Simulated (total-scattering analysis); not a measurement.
# Pair distribution function of liquid BeF₂

72 atoms of liquid BeF₂ at 1100 K were simulated by ab initio molecular dynamics, DFT, PBE, plane waves, PAW, Langevin thermostat, no spin, fixed volume, run in the unnamed code. The density is 2.05 g/cm³, the mean pressure 2.3 GPa. All curves are averages over 1.0 ps. That is long enough for bond lengths and angles, too short for slow changes of the network. How it was made: a classical melt of SiO2 with the elements renamed and the cell rescaled, rescaled to the set density and run at 1430 K first.

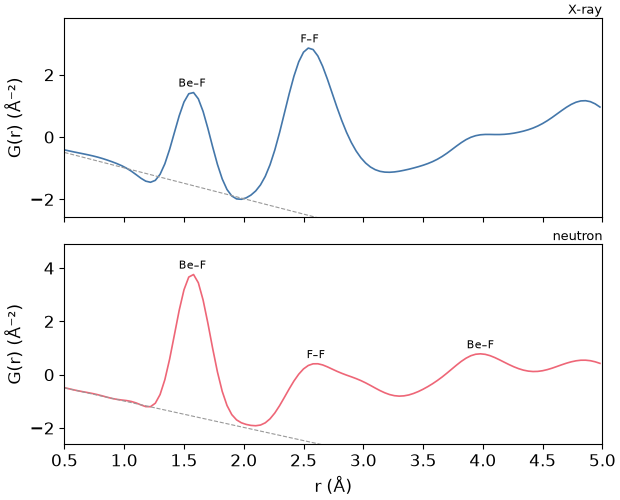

In the X-ray curve the peak at 1.57 Å comes mainly from Be–F pairs and that at 2.55 Å from F–F pairs. In the neutron curve the peak at 1.57 Å comes mainly from Be–F pairs, that at 2.60 Å from F–F pairs and that at 3.98 Å from Be–F pairs. X-rays bring out F–F (67 % of their weight at Q = 0, 35 % for neutrons), neutrons Be–F (48 % against 30 %). At small r no two atoms meet, and G(r) follows −4πρ₀r (dashed) with ρ₀ = 0.0787 atoms per Å³. Measured curves are checked by that slope. The curves include the broadening of a measurement up to Q = 20 Å⁻¹ with a Lorch window.

Run time: 68 min on 4 threads of Arm Neoverse V2, shared host (unnamed code, dynamics stopped short of 897 steps, PBE, BeF2, 72 atoms, k-mesh 1×1×1, cutoff 420 eV).
